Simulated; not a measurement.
**A homologous series of junctions, from chain of 1 furan ring with thiolate ends, between Au (111) faces with adatoms**

How fast does the conductance fall as the molecule grows?

Main program and level: unnamed code; DFT PBE, plane waves, PAW; relaxation of a junction, electrodes held but for their tips, in the first sound run; inputs show where later runs differ.

## Step 1: The structure

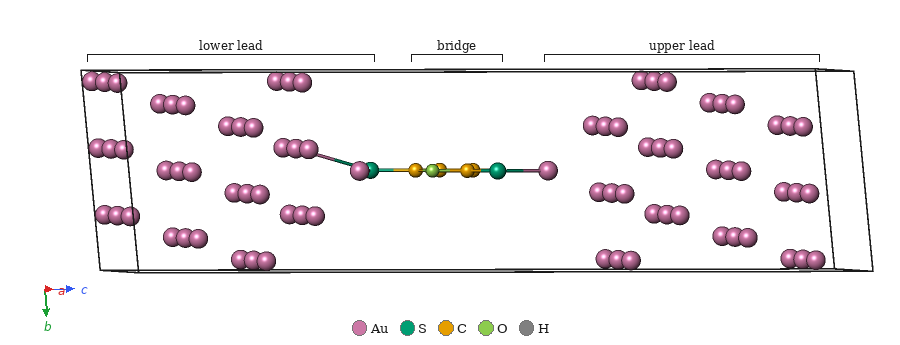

Start, viewed from the side, with the c axis across the page; gold pink, sulfur teal, carbon orange, oxygen green, hydrogen grey. H lies hidden behind other atoms in this view.

The cell holds 83 atoms: 74 Au, 2 S, 4 C, 1 O and 2 H. Its edges and angles: a = 8.825 Å, b = 8.825 Å, c = 28.624 Å, α = 90.0°, β = 90.0°, γ = 60.0°. Electrodes: Au (111) 3x3 face with an adatom; the apex atoms were set 7.345 Å apart; the free molecule is Sc1ccc(S)o1. Regions: lower lead, 37 atoms (37 Au); bridge, 9 atoms (2 S, 4 C, 1 O and 2 H); upper lead, 37 atoms (37 Au). The structure is stacked along c, and the current runs across the ab planes.

## Step 2: Relaxation of the scattering region, 83 atoms, molecule oligofuran 1, thiolate ends, units 1

The bridge and the electrodes' tips relax, while 72 atoms stay at the lead's spacing, so that the ends still repeat as a lead.

The input, input.yaml:

```yaml
crystal:
  lattice:
    - [8.8246926292, 0.0, 0.0]
    - [4.4123463146, 7.6424079975, 0.0]
    - [0.0, 0.0, 28.6243298305]
  atoms:
    - { symbol: Au, position: [0.722222222, 0.722222222, 0.0] }
    - { symbol: Au, position: [0.722222222, 0.055555556, 0.0] }
    - { symbol: Au, position: [0.722222222, 0.388888889, 0.0] }
    - { symbol: Au, position: [0.055555556, 0.722222222, 0.0] }
    - { symbol: Au, position: [0.055555556, 0.055555556, 0.0] }
    - { symbol: Au, position: [0.055555556, 0.388888889, 0.0] }
    - { symbol: Au, position: [0.388888889, 0.722222222, 0.0] }
    - { symbol: Au, position: [0.388888889, 0.055555556, 0.0] }
    - { symbol: Au, position: [0.388888889, 0.388888889, 0.0] }
    - { symbol: Au, position: [0.833333333, 0.833333333, 0.083906842] }
    - { symbol: Au, position: [0.833333333, 0.166666667, 0.083906842] }
    - { symbol: Au, position: [0.833333333, 0.5, 0.083906842] }
    - { symbol: Au, position: [0.166666667, 0.833333333, 0.083906842] }
    - { symbol: Au, position: [0.166666667, 0.166666667, 0.083906842] }
    - { symbol: Au, position: [0.166666667, 0.5, 0.083906842] }
    - { symbol: Au, position: [0.5, 0.833333333, 0.083906842] }
    - { symbol: Au, position: [0.5, 0.166666667, 0.083906842] }
    - { symbol: Au, position: [0.5, 0.5, 0.083906842] }
    - { symbol: Au, position: [0.944444444, 0.944444444, 0.167813684] }
    - { symbol: Au, position: [0.944444444, 0.277777778, 0.167813684] }
    - { symbol: Au, position: [0.944444444, 0.611111111, 0.167813684] }
    - { symbol: Au, position: [0.277777778, 0.944444444, 0.167813684] }
    - { symbol: Au, position: [0.277777778, 0.277777778, 0.167813684] }
    - { symbol: Au, position: [0.277777778, 0.611111111, 0.167813684] }
    - { symbol: Au, position: [0.611111111, 0.944444444, 0.167813684] }
    - { symbol: Au, position: [0.611111111, 0.277777778, 0.167813684] }
    - { symbol: Au, position: [0.611111111, 0.611111111, 0.167813684] }
    - { symbol: Au, position: [0.055555556, 0.055555556, 0.251720526] }
    - { symbol: Au, position: [0.055555556, 0.388888889, 0.251720526] }
    - { symbol: Au, position: [0.055555556, 0.722222222, 0.251720526] }
    - { symbol: Au, position: [0.388888889, 0.055555556, 0.251720526] }
    - { symbol: Au, position: [0.388888889, 0.388888889, 0.251720526] }
    - { symbol: Au, position: [0.388888889, 0.722222222, 0.251720526] }
    - { symbol: Au, position: [0.722222222, 0.055555556, 0.251720526] }
    - { symbol: Au, position: [0.722222222, 0.388888889, 0.251720526] }
    - { symbol: Au, position: [0.722222222, 0.722222222, 0.251720526] }
    - { symbol: Au, position: [0.5, 0.5, 0.329753889] }
    - { symbol: S, position: [0.252349066, 0.500000968, 0.357537985] }
    - { symbol: C, position: [0.297141388, 0.500001516, 0.416645791] }
    - { symbol: C, position: [0.200590437, 0.500001566, 0.45449342] }
    - { symbol: C, position: [0.293245673, 0.500001339, 0.49492203] }
    - { symbol: C, position: [0.441421061, 0.500001411, 0.47954024] }
    - { symbol: O, position: [0.443412778, 0.500001353, 0.431890871] }
    - { symbol: S, position: [0.607751157, 0.500001485, 0.512193392] }
    - { symbol: H, position: [0.078164366, 0.500001525, 0.453043576] }
    - { symbol: H, position: [0.255956669, 0.500001364, 0.530888715] }
    - { symbol: Au, position: [0.5, 0.5, 0.586339269] }
    - { symbol: Au, position: [0.277777778, 0.277777778, 0.664372632] }
    - { symbol: Au, position: [0.277777778, 0.611111111, 0.664372632] }
    - { symbol: Au, position: [0.277777778, 0.944444444, 0.664372632] }
    - { symbol: Au, position: [0.611111111, 0.277777778, 0.664372632] }
    - { symbol: Au, position: [0.611111111, 0.611111111, 0.664372632] }
    - { symbol: Au, position: [0.611111111, 0.944444444, 0.664372632] }
    - { symbol: Au, position: [0.944444444, 0.277777778, 0.664372632] }
    - { symbol: Au, position: [0.944444444, 0.611111111, 0.664372632] }
    - { symbol: Au, position: [0.944444444, 0.944444444, 0.664372632] }
    - { symbol: Au, position: [0.388888889, 0.388888889, 0.748279474] }
    - { symbol: Au, position: [0.388888889, 0.722222222, 0.748279474] }
    - { symbol: Au, position: [0.388888889, 0.055555556, 0.748279474] }
    - { symbol: Au, position: [0.722222222, 0.388888889, 0.748279474] }
    - { symbol: Au, position: [0.722222222, 0.722222222, 0.748279474] }
    - { symbol: Au, position: [0.722222222, 0.055555556, 0.748279474] }
    - { symbol: Au, position: [0.055555556, 0.388888889, 0.748279474] }
    - { symbol: Au, position: [0.055555556, 0.722222222, 0.748279474] }
    - { symbol: Au, position: [0.055555556, 0.055555556, 0.748279474] }
    - { symbol: Au, position: [0.5, 0.5, 0.832186316] }
    - { symbol: Au, position: [0.5, 0.833333333, 0.832186316] }
    - { symbol: Au, position: [0.5, 0.166666667, 0.832186316] }
    - { symbol: Au, position: [0.833333333, 0.5, 0.832186316] }
    - { symbol: Au, position: [0.833333333, 0.833333333, 0.832186316] }
    - { symbol: Au, position: [0.833333333, 0.166666667, 0.832186316] }
    - { symbol: Au, position: [0.166666667, 0.5, 0.832186316] }
    - { symbol: Au, position: [0.166666667, 0.833333333, 0.832186316] }
    - { symbol: Au, position: [0.166666667, 0.166666667, 0.832186316] }
    - { symbol: Au, position: [0.611111111, 0.611111111, 0.916093158] }
    - { symbol: Au, position: [0.611111111, 0.944444444, 0.916093158] }
    - { symbol: Au, position: [0.611111111, 0.277777778, 0.916093158] }
    - { symbol: Au, position: [0.944444444, 0.611111111, 0.916093158] }
    - { symbol: Au, position: [0.944444444, 0.944444444, 0.916093158] }
    - { symbol: Au, position: [0.944444444, 0.277777778, 0.916093158] }
    - { symbol: Au, position: [0.277777778, 0.611111111, 0.916093158] }
    - { symbol: Au, position: [0.277777778, 0.944444444, 0.916093158] }
    - { symbol: Au, position: [0.277777778, 0.277777778, 0.916093158] }
kpoints:
  mp_grid: { grid: [2, 2, 1] }
scf:
  occupations: { method: fermi_dirac, width: 0.1 }
hamiltonian:
  xc: pbe
relax:
  constraints:
    - { sites: [0, 1, 2, 3, 4, 5, 6, 7, 8, 9, 10, 11, 12, 13, 14, 15, 16, 17, 18, 19, 20, 21, 22, 23, 24, 25, 26, 27, 28, 29, 30, 31, 32, 33, 34, 35, 47, 48, 49, 50, 51, 52, 53, 54, 55, 56, 57, 58, 59, 60, 61, 62, 63, 64, 65, 66, 67, 68, 69, 70, 71, 72, 73, 74, 75, 76, 77, 78, 79, 80, 81, 82] }
  f_tol: 0.05
  max_steps: 35
```

On the command line:

```sh
$ dft run input.yaml --threads 16 --pin off --max-ram 61440MiB --backend cuda --events-out ev --progress --plain --runs-dir out --max-vram 78GiB
```

Numbers of over 12 decimals in the logs are rounded to 6 here.

Log:

```text
Engine: dft, aarch64-unknown-linux-gnu
Pseudopotentials: kind: paw
Pseudopotential: Au, paw, valence charge 19, recommended cutoff 420 eV (normal), Au.paw
Pseudopotential: S, paw, valence charge 6, recommended cutoff 420 eV (normal), S.paw
Pseudopotential: C, paw, valence charge 4, recommended cutoff 420 eV (normal), C.paw
Pseudopotential: O, paw, valence charge 6, recommended cutoff 420 eV (normal), O.paw
Pseudopotential: H, paw, valence charge 1, recommended cutoff 420 eV (normal), H.paw
Functional definition: PBE
  parameter kappa = 0.804
  parameter beta = 0.066725
  exchange = pbe_x(kappa = kappa, mu = beta*pi^2/3)
  correlation = pbe_c(beta = beta)
[...]
Crystal: 83 atoms, lattice volume = 1930.479 Å³
Basis set: ecut = 420 eV, 37781 PW (Γ), exchange–correlation on 120×120×384 points (8 copies of the dense FFT grid, shifted against one another)
Bands: 866, of which v1, the nominal top of the filled ones, is band 721 counted from 1 (720 counted from 0)
Symmetry: 1 space group operations
Space group: P1 (ITA 1), of the structure as read, at distance tolerance 1.2e-4 Å
k-points: 4
Non-local potential: Au, projectors of the file, l = 0: 3, l = 1: 2, l = 2: 2, l = 3: 1
Non-local potential: S, projectors of the file, l = 0: 2, l = 1: 2, l = 2: 2
Non-local potential: C, projectors of the file, l = 0: 2, l = 1: 2, l = 2: 1
Non-local potential: O, projectors of the file, l = 0: 2, l = 1: 2, l = 2: 1
Non-local potential: H, projectors of the file, l = 0: 2, l = 1: 1
PAW form: soft (Blöchl's): semilocal exchange-correlation on the pseudo side does not see the compensation charge
PAW one-centre angular grid: Au, 590 points (default); XC on 64 Gauss nodes
PAW one-centre angular grid: S, 110 points (default); XC on 64 Gauss nodes
PAW one-centre angular grid: C, 110 points (default); XC on 64 Gauss nodes
PAW one-centre angular grid: O, 110 points (default); XC on 64 Gauss nodes
PAW one-centre angular grid: H, 110 points (default); XC on 64 Gauss nodes
Initial density: superposition of atomic densities (neutral atoms: chi_scale 0, normalization atom), corrected by the library's trained network
Initial wavefunctions: pseudopotential atomic-orbital guess
[...]
Functional: x = pbe(κ = 0.804, μ = 0.219515), c = pbe(β = 0.066725)
SCF iter   1: F=—  HF=-976447.049810 eV  |F-HF|=—  |Δ(HF+E_count)|=         —  Δρ=6.15e-3  dr2=2.78e1  ethr=1.77e-3  ⟨swp⟩=6.0  Hψ=13122  notcnv=0  defer=178
preconditioner: auto → LDOS  [metal: Δε(μ)=0.110 eV  Ē_g=9.291 eV  σ=0.100 eV  W_gap=0.26  n_scr=586 (ndim 8)  ℏωp=24.6 eV  f_vac=0.246  D(μ)=40.16/eV (n_scr^D=250)  β→1.0]
SCF iter   2: F=—  HF=-976447.049639 eV  |F-HF|=—  |Δ(HF+E_count)|=   1.72e-4  Δρ=7.44e-3  dr2=9.58e0  ethr=1.77e-3  ⟨swp⟩=1.2  Hψ=3985  notcnv=0  defer=374
[...]
SCF iter   9: F=-976446.567038 eV  HF=-976446.567082 eV  |F-HF|=4.44e-5  |Δ(HF+E_count)|=   8.54e-6  Δρ=1.97e-5  dr2=4.66e-5  ethr=4.33e-9  ⟨swp⟩=3.0  Hψ=8077  notcnv=0
SCF 1 converged in 9 iterations: F = -976446.567038 eV  dr2 = 4.66e-5
  greatest PAW one-centre occupation: 1.000 electrons in one spin orbital (limit 2), on the Au atom at site 48 (counted from 0), in its partial waves of l = 0
relax step   1: F+E_penalty+E_count = -976446.56703799 eV  Δ(F+E_penalty+E_count) = +0.000e0 eV  max|allowed force component| = 1.295e0 eV/Å  Δτ_max = 0.0000 Å  (9 SCF iters, dr2 threshold 6.25e-5 eV, accepted)
[...]
preconditioner: auto → LDOS  [metal: Δε(μ)=0.074 eV  Ē_g=9.349 eV  σ=0.100 eV  W_gap=0.18  n_scr=586 (ndim 8)  ℏωp=24.6 eV  f_vac=0.247  D(μ)=38.40/eV (n_scr^D=226)  β→1.0]
[...]
SCF 2 converged in 8 iterations: F = -976446.734508 eV  dr2 = 4.18e-5
  greatest PAW one-centre occupation: 1.000 electrons in one spin orbital (limit 2), on the Au atom at site 34 (counted from 0), in its partial waves of l = 0
relax step   2: F+E_penalty+E_count = -976446.73450838 eV  Δ(F+E_penalty+E_count) = -1.675e-1 eV  max|allowed force component| = 1.136e0 eV/Å  Δτ_max = 0.1915 Å  (8 SCF iters, dr2 threshold 1.00e-4 eV, accepted)
[...]
SCF 3 converged in 7 iterations: F = -976446.862058 eV  dr2 = 2.71e-5
relax step   3: F+E_penalty+E_count = -976446.86205834 eV  Δ(F+E_penalty+E_count) = -1.275e-1 eV  max|allowed force component| = 7.409e-1 eV/Å  Δτ_max = 0.0745 Å  (7 SCF iters, dr2 threshold 8.06e-5 eV, accepted)
[...]
relax step   8: F+E_penalty+E_count = -976446.89955973 eV  Δ(F+E_penalty+E_count) = -1.189e-3 eV  max|allowed force component| = 6.826e-2 eV/Å  Δτ_max = 0.0695 Å  (9 SCF iters, accepted)
[...]
relax step  13: F+E_penalty+E_count = -976446.91164283 eV  Δ(F+E_penalty+E_count) = -3.164e-3 eV  max|allowed force component| = 2.721e-1 eV/Å  Δτ_max = 0.1169 Å  (5 SCF iters, dr2 threshold 6.33e-5 eV, accepted)
[...]
relax step  18: F+E_penalty+E_count = -976446.93418202 eV  Δ(F+E_penalty+E_count) = -4.544e-3 eV  max|allowed force component| = 1.201e-1 eV/Å  Δτ_max = 0.1941 Å  (8 SCF iters, dr2 threshold 4.91e-6 eV, accepted)
[...]
relax step  23: F+E_penalty+E_count = -976446.94447513 eV  Δ(F+E_penalty+E_count) = -2.219e-3 eV  max|allowed force component| = 5.130e-2 eV/Å  Δτ_max = 0.1975 Å  (10 SCF iters, accepted)
[...]
SCF 26 converged in 7 iterations: F = -976446.947517 eV  dr2 = 1.91e-6
[...]
relax step  28: F+E_penalty+E_count = -976446.94849878 eV  Δ(F+E_penalty+E_count) = -3.238e-4 eV  max|allowed force component| = 7.792e-2 eV/Å  Δτ_max = 0.0415 Å  (6 SCF iters, dr2 threshold 4.81e-6 eV, accepted)
[...]
SCF 31 converged in 9 iterations: F = -976446.949588 eV  dr2 = 2.06e-8
[...]
- { symbol: Au, position: [0.277778, 0.277777778, 0.167813684] }
    - { symbol: Au, position: [0.277778, 0.611111111, 0.167813684] }
    - { symbol: Au, position: [0.611111, 0.944444, 0.167813684] }
    - { symbol: Au, position: [0.611111, 0.277777778, 0.167813684] }
    - { symbol: Au, position: [0.611111111, 0.611111111, 0.167813684] }
    - { symbol: Au, position: [0.055555556, 0.055556, 0.251721] }
    - { symbol: Au, position: [0.055556, 0.388889, 0.251721] }
    - { symbol: Au, position: [0.055556, 0.722222222, 0.251721] }
    - { symbol: Au, position: [0.388889, 0.055556, 0.251721] }
    - { symbol: Au, position: [0.388889, 0.388889, 0.251721] }
    - { symbol: Au, position: [0.388889, 0.722222222, 0.251721] }
    - { symbol: Au, position: [0.722222222, 0.055556, 0.251721] }
    - { symbol: Au, position: [0.722222, 0.388889, 0.251721] }
    - { symbol: Au, position: [0.722222, 0.722222222, 0.251721] }
    - { symbol: Au, position: [0.497183, 0.495363, 0.326957] }
    - { symbol: S, position: [0.248319, 0.552463, 0.370581] }
    - { symbol: C, position: [0.270528, 0.622317, 0.423673] }
    - { symbol: C, position: [0.146906, 0.738408, 0.455808] }
    - { symbol: C, position: [0.238933, 0.736885, 0.495544] }
    - { symbol: C, position: [0.417027, 0.620197, 0.486815] }
    - { symbol: O, position: [0.435410, 0.551988, 0.442678] }
    - { symbol: S, position: [0.603305, 0.550347, 0.518445] }
    - { symbol: H, position: [0.00692331, 0.813671, 0.449683] }
    - { symbol: H, position: [0.187326, 0.810331, 0.527662] }
    - { symbol: Au, position: [0.510099, 0.497590, 0.589157] }
    - { symbol: Au, position: [0.277778, 0.277777778, 0.664373] }
    - { symbol: Au, position: [0.277778, 0.611111111, 0.664373] }
    - { symbol: Au, position: [0.277778, 0.944444, 0.664373] }
    - { symbol: Au, position: [0.611111, 0.277777778, 0.664373] }
    - { symbol: Au, position: [0.611111111, 0.611111111, 0.664373] }
    - { symbol: Au, position: [0.611111, 0.944444, 0.664373] }
    - { symbol: Au, position: [0.944444, 0.277777778, 0.664373] }
    - { symbol: Au, position: [0.944444, 0.611111111, 0.664373] }
    - { symbol: Au, position: [0.944444444, 0.944444, 0.664373] }
    - { symbol: Au, position: [0.388889, 0.388889, 0.748279474] }
    - { symbol: Au, position: [0.388889, 0.722222222, 0.748279474] }
    - { symbol: Au, position: [0.388889, 0.055556, 0.748279474] }
    - { symbol: Au, position: [0.722222, 0.388889, 0.748279474] }
    - { symbol: Au, position: [0.722222, 0.722222222, 0.748279474] }
    - { symbol: Au, position: [0.722222222, 0.055556, 0.748279474] }
    - { symbol: Au, position: [0.055556, 0.388889, 0.748279474] }
    - { symbol: Au, position: [0.055556, 0.722222222, 0.748279474] }
    - { symbol: Au, position: [0.055555556, 0.055556, 0.748279474] }
    - { symbol: Au, position: [0.500000, 0.500000, 0.832186316] }
    - { symbol: Au, position: [0.500000, 0.833333, 0.832186316] }
    - { symbol: Au, position: [0.500000, 0.166667, 0.832186316] }
    - { symbol: Au, position: [0.833333, 0.500000, 0.832186316] }
    - { symbol: Au, position: [0.833333333, 0.833333, 0.832186316] }
    - { symbol: Au, position: [0.833333, 0.166667, 0.832186316] }
    - { symbol: Au, position: [0.166667, 0.500000, 0.832186316] }
    - { symbol: Au, position: [0.166667, 0.833333, 0.832186316] }
    - { symbol: Au, position: [0.166667, 0.166667, 0.832186316] }
    - { symbol: Au, position: [0.611111111, 0.611111111, 0.916093] }
    - { symbol: Au, position: [0.611111, 0.944444, 0.916093] }
    - { symbol: Au, position: [0.611111, 0.277777778, 0.916093] }
    - { symbol: Au, position: [0.944444, 0.611111111, 0.916093] }
    - { symbol: Au, position: [0.944444444, 0.944444, 0.916093] }
    - { symbol: Au, position: [0.944444, 0.277777778, 0.916093] }
    - { symbol: Au, position: [0.277778, 0.611111111, 0.916093] }
    - { symbol: Au, position: [0.277778, 0.944444, 0.916093] }
    - { symbol: Au, position: [0.277778, 0.277777778, 0.916093] }
```

Run time: 59 s. Hardware: 1 × NVIDIA GB200 with 16 threads of Arm Neoverse V2, shared host; peak memory 1.8 GiB; 2.9 min of CPU time.

Relaxation path (22 of 31):

| step | energy less that of the first step (eV) | largest force component (eV/Å) |
| --- | --- | --- |
| 1 | 0.0000 | 1.2946 |
| 2 | -0.1675 | 1.1357 |
| 4 | -0.2736 | 1.6033 |
| 5 | -0.3241 | 0.0866 |
| 7 | -0.3313 | 0.0556 |
| 8 | -0.3325 | 0.0683 |
| 10 | -0.3356 | 0.0571 |
| 11 | -0.3386 | 0.1288 |
| 12 | -0.3414 | 0.2515 |
| 14 | -0.3492 | 0.2840 |
| 15 | -0.3521 | 0.2796 |
| 17 | -0.3626 | 0.1268 |
| 18 | -0.3671 | 0.1201 |
| 20 | -0.3715 | 0.1487 |
| 21 | -0.3752 | 0.0339 |
| 22 | -0.3752 | 0.0337 |
| 24 | -0.3786 | 0.1159 |
| 25 | -0.3795 | 0.1039 |
| 27 | -0.3811 | 0.1003 |
| 28 | -0.3815 | 0.0779 |
| 30 | -0.3823 | 0.0405 |
| 31 | -0.3825 | 0.0307 |

Relaxation step 4 was tried and not accepted.

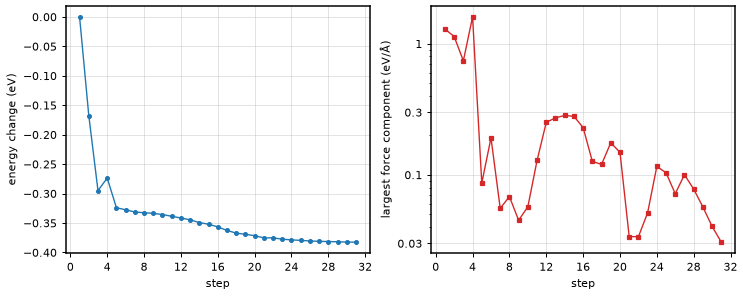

Energy and largest force along the relaxation.

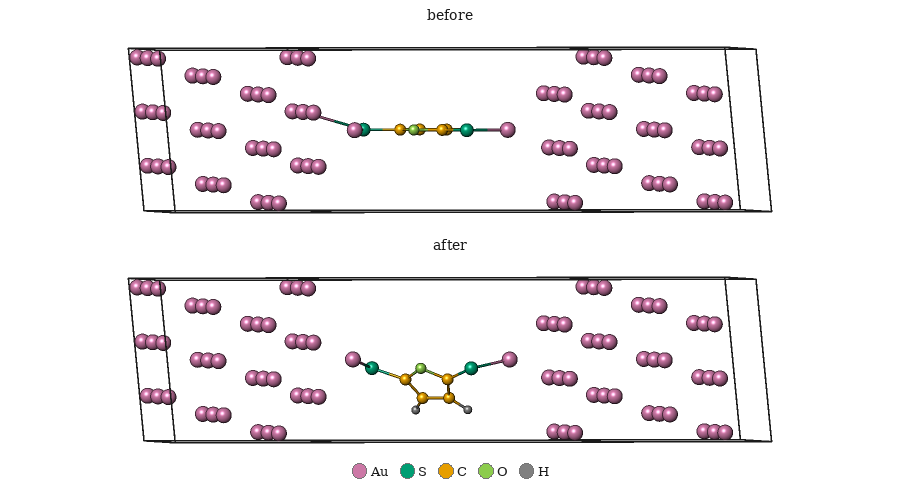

The structure before and after the relaxation, drawn at the same scale.

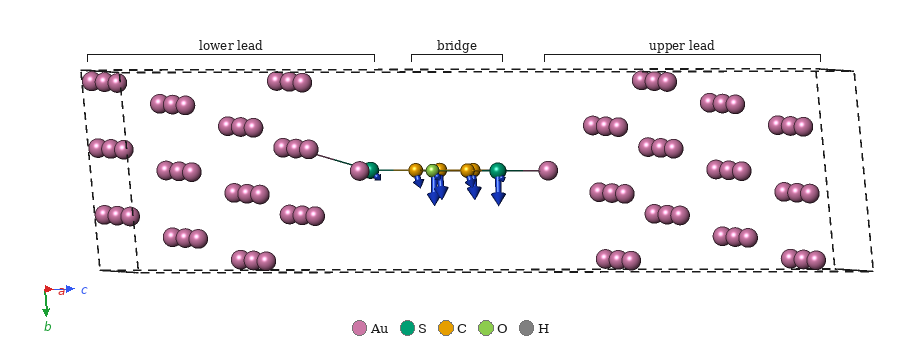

Displacements in the relaxation, scaled; the longest in the cell stands for 2.52 Å. H lies hidden behind other atoms in this view.

The atoms that moved most (Å):

| atom | dx | dy | dz | length |
| --- | --- | --- | --- | --- |
| H45 | 0.755 | 2.397 | -0.096 | 2.515 |
| H46 | 0.764 | 2.372 | -0.092 | 2.493 |
| C40 | 0.578 | 1.822 | 0.038 | 1.912 |
| C41 | 0.566 | 1.810 | 0.018 | 1.897 |
| C39 | 0.305 | 0.935 | 0.201 | 1.004 |
| C42 | 0.315 | 0.919 | 0.208 | 0.993 |
| S38 | 0.196 | 0.401 | 0.373 | 0.582 |
| O43 | 0.159 | 0.397 | 0.309 | 0.528 |

This step gave:

```
energy at zero smearing : -976446.3155 eV
```

The largest force component on a free atom ends at 0.031 eV/Å, under the limit of 0.05. The apex atoms end 7.51 Å apart, and their nearest bridge atoms lie at 2.35 Å (Au–S) and 2.32 Å (Au–S).

(Continued in part 2 of 4.)

[Logs are printed without paths, hosts, clocks, repeated set-up lines and the standing remarks that a program may print on its own settings, such as how far it seeks lower states.]

[Hosts, paths, dates, database ids (printed as entryN), source tags and the programs' standing remarks are cut or masked in the printed files.]
